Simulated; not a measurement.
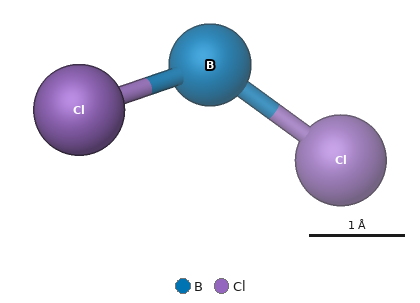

Figure 1. The structure as given in the input (ball-and-stick view, seen at a tilt). Bond lengths as drawn: B–Cl 1.74 Å.

**Single-point calculation, with input and output: BCl2**

The run: single-point calculation of BCl2, multiplicity 2. Method and program: HF/def2-TZVP, UHF.

The geometry was optimised with B3LYP/def2-SVP.

Input file:
```yaml
crystal:
  periodic: [false, false, false]
  atoms:
    - symbol: B
      position_ang: [0.006777, -0.013568, -0.043023]
    - symbol: Cl
      position_ang: [0.958328, -1.444509, -0.290489]
    - symbol: Cl
      position_ang: [-0.707196, 0.941627, -1.304818]
basis:
  gaussian:
    orbitals: def2-TZVP
magnetization:
  spin_polarized: true
  initial_magnetization: 1
hamiltonian:
  xc: hf
```

Hardware: 1 thread of Intel Xeon @ 2.50GHz (Skylake/Cascade Lake), 12 GiB of memory available, shared host.

Launch command:
```bash
dft run in.yaml --threads 1 --pin off --max-ram 3480MiB --events-out events.jsonl --progress --plain --runs-dir runs
```

What the program printed:
```
Functional definition: HF
  name "HF"
  exchange = exact_x
  correlation = 0
869 factors; their error is unknown
mean field evaluation 1: about -25678.5930 eV, gradient 1.1e1 eV
mean field evaluation 2: about -25679.6432 eV, gradient 5.8e0 eV
mean field evaluation 4: about -25680.0049 eV, gradient 8.0e-1 eV
mean field evaluation 8: about -25680.0224 eV, gradient 4.9e-2 eV
mean field -25680.33829790 eV, -943.7350256892 hartree, gradient 8.6e-6 eV, S^2 0.755794; 0 other end points of the search recorded, 0 dependent functions left out
reference -25680.33829790 eV, -943.7350256892 hartree; 20, 19 occupied and 85, 86 virtual orbitals, 869 factors
Total energy: -25680.33829790 eV, -943.7350256892 hartree
```

Results in brief:

- outcome: converged
- total energy: −943.735026 hartree
- basis functions: 105
- ⟨S²⟩: 0.756
- SCF solution under orbital rotations: stable
- wall time: 2.8 s
- peak memory: 0.2 GiB
